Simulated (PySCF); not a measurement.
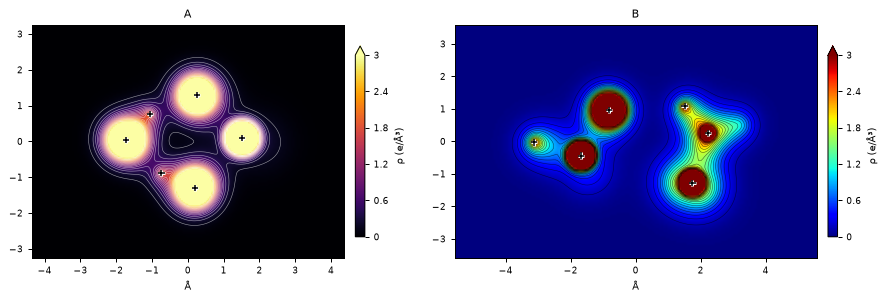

The total electron density of 2 systems, each on a plane through atoms (crosses mark nuclei in the plane).

Theory: wB97M-D3(BJ)/def2-TZVPD, SCF density, gas phase (PySCF).

System 1: FH3Si···CH2S, the plane of atoms F2, Si1 and H4. Geometry: PBE0-D3(BJ)/def2-SVPD.

```csv
atom,x (Å),y (Å),z (Å)
Si,0.2451,0.0539,-0.1775
F,-0.6547,-1.3107,-0.3977
H,-0.6769,1.2055,-0.0108
H,1.0268,-0.1763,1.0707
H,1.1570,0.2136,-1.3386
C,-2.2120,-1.0236,-3.1057
S,-1.5655,0.4493,-3.1905
H,-2.8066,-1.4405,-3.9294
H,-2.0734,-1.6592,-2.2211
```

System 2: AlClF2H2···HF, the plane of atoms Al1, F5 and H6. Geometry: PBE0-D3(BJ)/def2-SVPD.

```xyz
8

Al    0.1502   -0.2257   -1.5885
Cl   -0.6620   -0.4698    0.3455
F     0.7520   -1.7465   -2.2178
H    -0.4441    0.7474   -2.6562
F     1.9581    0.3478   -1.2670
H     2.6057   -0.4052   -1.4575
F     3.0723   -1.6208   -1.8486
H     2.1612   -1.9217   -2.0831
```

Q: Match each panel to its system.

A: Panel A is system 2, AlClF2H2···HF: the plane holds Al, F and H. F7···H6 (1.36 Å): the density falls to about 0.64 e/Å³ on the way. Panel B is system 1, FH3Si···CH2S: the plane holds Si, F, H, C and S. Si1···S7 (3.54 Å): the density falls to about 0.06 e/Å³ on the way: a weak contact between the two molecules.

Run times: of two timed runs behind this (inputs of 8 to 9 atoms), the shorter took 58 s of wall time and the longer 72 s, on one thread of Arm Neoverse V1. The hosts were shared with other jobs, which can slow a run.
